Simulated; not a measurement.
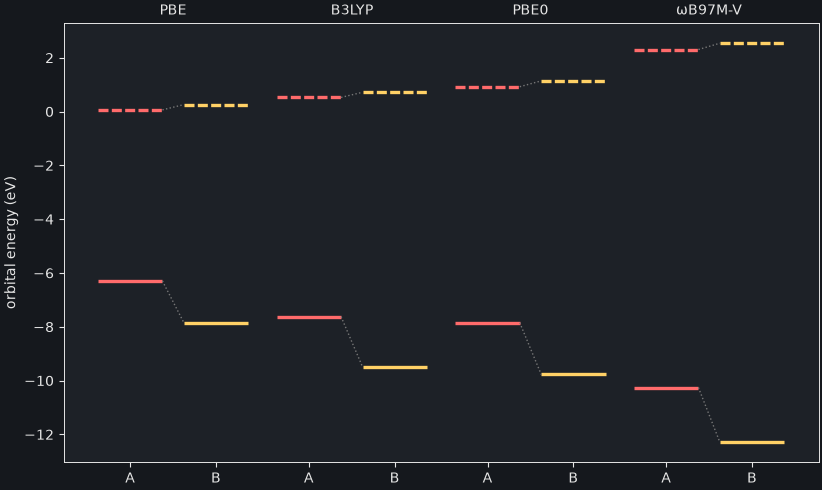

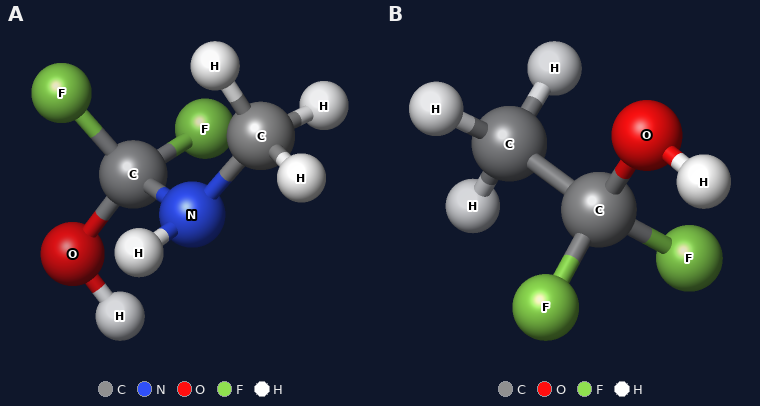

One change: A, C₂H₅F₂NO (SMILES CNC(O)(F)F), becomes B, C₂H₄F₂O (SMILES CC(O)(F)F). CH₄N (bound through N) on C is replaced by CH₃. HOMO (solid) and LUMO (dashed) computed in def2-TZVPP at PBE0-D4/def2-TZVP geometries, both minima by their frequencies, gas phase. Empty levels above zero depend strongly on the basis.

> What does the change do to HOMO and LUMO?

PBE: the HOMO falls by 1.55 eV, the LUMO rises by 0.20 eV, and the separation goes from 6.36 to 8.11 eV. B3LYP: the HOMO falls by 1.87 eV, the LUMO rises by 0.19 eV, and the separation goes from 8.15 to 10.21 eV. PBE0: the HOMO falls by 1.92 eV, the LUMO rises by 0.22 eV, and the separation goes from 8.77 to 10.91 eV. ωB97M-V: the HOMO falls by 2.03 eV, the LUMO rises by 0.23 eV, and the separation goes from 12.57 to 14.83 eV.

> Do the functionals agree on the effect?

They agree on the direction for both levels; the HOMO shift lies between −2.03 and −1.55 eV and the LUMO shift between 0.19 and 0.23 eV, while the separations themselves differ by up to 6.7 eV between functionals.

Known limits of this run: one conformer of each flexible molecule.
